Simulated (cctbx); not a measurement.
# Structure factors of FeCo: free atoms against the crystal

FeCo (space group Pm3̄m, No. 221), a = 2.845 Å. Static structure factors of the conventional cell, from a density by PBE in GPAW (a 450 eV cutoff and 8 × 8 × 8 k-points), are set against those of free spherical atoms at the same places. The geometry is the one relaxed with PBE. The run is spin-polarised and started ferromagnetic.

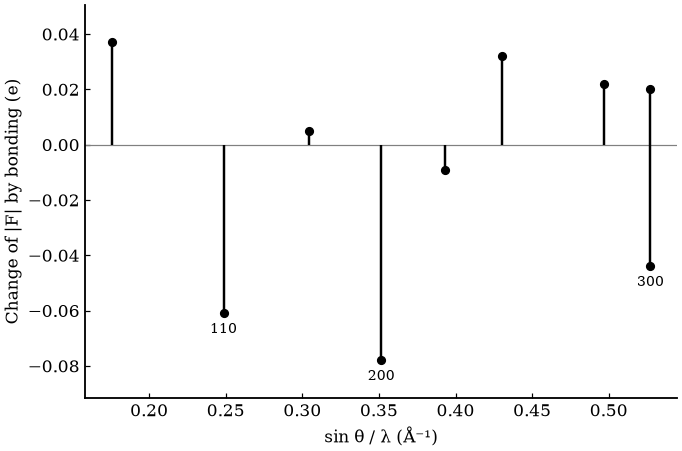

Among the reflections shown the largest change is on 200: |F| goes from 31.16 to 31.09 e, a change of −0.3 %.

| reflection | d (Å) | free atoms (e) | crystal (e) | change (e) |
| --- | --- | --- | --- | --- |
| 100 | 2.845 | 1.06 | 1.10 | 0.037 |
| 110 | 2.012 | 37.61 | 37.55 | −0.061 |
| 111 | 1.642 | 0.95 | 0.95 | 0.005 |
| 200 | 1.422 | 31.16 | 31.09 | −0.078 |
| 210 | 1.272 | 0.84 | 0.83 | −0.009 |
| 211 | 1.161 | 26.91 | 26.95 | 0.032 |
| 220 | 1.006 | 23.86 | 23.88 | 0.022 |
| 221 | 0.948 | 0.66 | 0.68 | 0.020 |

Whether FeCo takes this structure at room conditions isn't tested here.

Values given without a source come from calculations.

Wall times in the study that this comes from, which may hold more runs than are used here (FeCo), on shared hosts:

| program | run | level | atoms | k-mesh | cutoff | hardware | wall time |
| --- | --- | --- | --- | --- | --- | --- | --- |
| GPAW | SCF and density | PBE, spin-polarised | 2 | 8×8×8 | 450 eV | 4 MPI ranks of Arm Neoverse V1 | 8.7 s |
| cctbx | structure factors | – | – | – | – | 1 thread of Arm Neoverse V1 | 0.31 s |

Each time is that of one step. Some steps read the files of earlier runs, which need not all be listed here.
